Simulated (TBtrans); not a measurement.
# Transmission: thiophenedithiol between two carbon chains

The transmission of thiophenedithiol between two carbon chains, at zero bias (PBE in SIESTA and TBtrans, SZP basis). The grey steps count the channels that the perfect lead has open at each energy, the most that could pass. Both spins are treated alike.

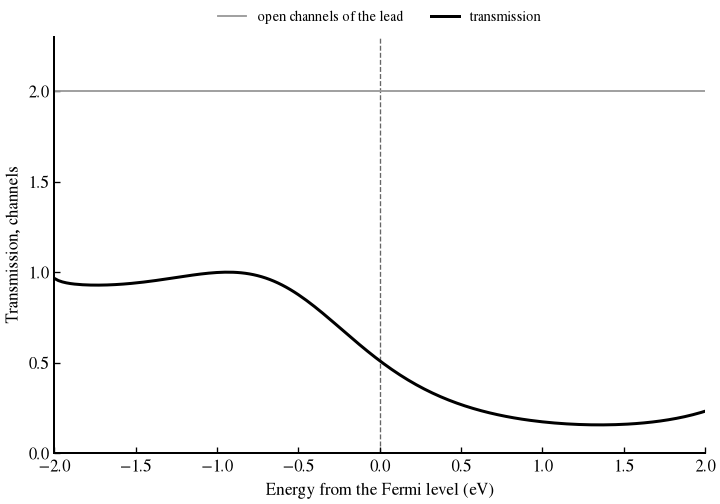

At the Fermi level the lead offers two channels for each spin, of which 0.511 gets through. That makes a conductance of 0.511 G₀ (G₀ = 2e²/h). Within this window the smallest share passes near 1.4 eV: 0.16 of two channels. The leads are straight, evenly spaced chains, which a free chain of such atoms needn't be. Semilocal functionals put molecular levels too close to the Fermi level, which as a rule makes such conductances too large.

Values given without a source come from calculations.

Cost of the run (TBtrans, transmission, PBE, H2C20S3, 25 atoms, k-mesh 1×1×2, basis SZP, transverse mesh 1×1): 1.4 s of wall time on 4 MPI ranks of Arm Neoverse V2, shared host. The earlier runs whose files it reads are not counted.
